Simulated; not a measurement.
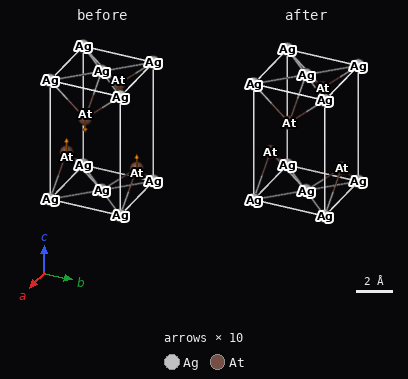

The structure of a crystal of AgAt (built on the AgI-type type) (coarse preliminary run) before (left) and after (right) a relaxation, at one scale. The orange arrows give the displacements (the part carried along by the change of the cell is left out), 10 times their true length.

Style: ball-and-stick. Shown: the cell of the calculation, from a free direction.

Case: volume 35.908 Å^3/atom.

Method: DFT PBEsol, scalar-relativistic, plane waves, PAW. (plane-wave cutoff 600 eV; k-point mesh 4 × 4 × 4; occupations gaussian; smearing width 0.05 eV; no spin polarisation; cell relaxed at fixed volume; force threshold 0.04 eV/Å; at most 40 steps)

**Describe what moved and what it gained.**

Over 3 accepted moves (4 points after the start) the energy falls by 44.2 meV per cell of the calculation. Largest force component: 0.48 eV/Å at the start, 0.0083 eV/Å at the end. The pressure goes from 1.37 to −0.43 GPa. At 1 point the geometry stayed and the basis and grid were re-selected for the new cell (energy shift of 0.3 meV per cell of the calculation at most each time). The largest moves relative to the cell, 0.093 Å, are those of At atoms. Ag stays in place. The drawn cell changes at constant volume: a = b 4.342 → 4.399 Å (+1.3 %), c 7.619 → 7.423 Å (−2.6 %). Some distances before and after: Ag–At 2.895 → 2.946 Å, Ag–Ag 3.070 → 3.111 Å. The space group stays P4/nmm (No. 129). The run took roughly 2.1 core-minutes on a shared host.

Limits of the set-up: the cutoff lies below the recommended one.
